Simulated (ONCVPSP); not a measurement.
Input of ONCVPSP 4.0.1:

```
# ATOM AND REFERENCE CONFIGURATION
# atsym  z   nc   nv     iexc    psfile
  Cm 96.00   13    5  -001012      upf
#
#   n    l    f
    1    0    2.00
    2    0    2.00
    2    1    6.00
    3    0    2.00
    3    1    6.00
    3    2   10.00
    4    0    2.00
    4    1    6.00
    4    2   10.00
    4    3   14.00
    5    0    2.00
    5    1    6.00
    5    2   10.00
    5    3    7.00
    6    0    2.00
    6    1    6.00
    6    2    2.00
    7    0    1.00
#
# PSEUDOPOTENTIAL AND OPTIMIZATION
# lmax
    3
#
#   l,   rc,      ep,       ncon, nbas, qcut
    0    2.10    0.00    4    7    6.70
    1    1.90    0.00    4    7    4.80
    2    3.10    0.00    4    9    4.90
    3    1.74    0.00    5    9   13.40
#
# LOCAL POTENTIAL
# lloc, lpopt,  rc(5),   dvloc0
    4    5    1.15    0.00
#
# VANDERBILT-KLEINMAN-BYLANDER PROJECTORs
# l, nproj, debl
    0    2    1.90
    1    2    4.00
    2    2    2.70
    3    1    1.50
#
# MODEL CORE CHARGE
# icmod, fcfact, rcfact
    3    3.75    1.75
#
# LOG DERIVATIVE ANALYSIS
# epsh1, epsh2, depsh
   -4.00    5.00    0.02
#
# OUTPUT GRID
# rlmax, drl
    6.00    0.01
#
# TEST CONFIGURATIONS
# ncnf
    4
# nvcnf
#   n    l    f
    5
    5    3    7.00
    6    0    2.00
    6    1    6.00
    6    2    1.00
    7    0    2.00
#
    5
    5    3    7.00
    6    0    2.00
    6    1    6.00
    6    2    1.00
    7    0    1.00
#
    5
    5    3    7.00
    6    0    2.00
    6    1    6.00
    6    2    1.00
    7    0    0.00
#
    5
    5    3    7.00
    6    0    2.00
    6    1    6.00
    6    2    1.50
    7    0    1.50
#
```

Command:
```bash
oncvpsp.x < Cm.dat > Cm.out
```

Functional and relativity: LDA (Perdew-Wang 92), scalar-relativistic.

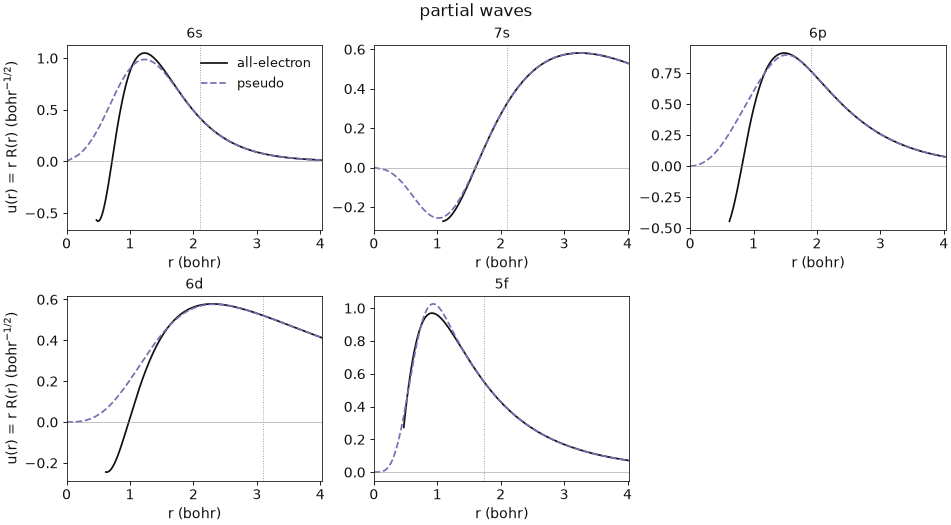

Pseudo-waves (dashed) against the all-electron radial functions (solid). Dotted lines mark the matching radii. The all-electron curves start outside the innermost oscillations, which aren't drawn.

Pseudo-waves: 6s has no node; 7s has a node at about 1.6 bohr; 6p has no node; 6d has no node; 5f has no node. A node in 7s is expected, since a lower shell of the same l is also in the valence and the two must stay orthogonal.

- Cutoffs needed: 50 Ha and 57 Ha (the cutoffs at which the residual kinetic energy of the hardest occupied pseudo-wave falls to 1 and 0.1 mHa per electron)
- Ghost test: GHOST(-) flagged for s at -249.1 eV; GHOST(+) flagged for p at 36.6 eV, d at 94.6 eV
- Largest excitation error: -13 meV (all-electron minus pseudo) for 5f7 6s2 6p6 6d1 7s0, out of 4 test configurations
- rms error of d²Exc/dni dnj: 4.62 mHa without and 1.73 mHa with the model core

The ONCVPSP run behind this needed 5.4 s (wall time) on one thread (processor not recorded).
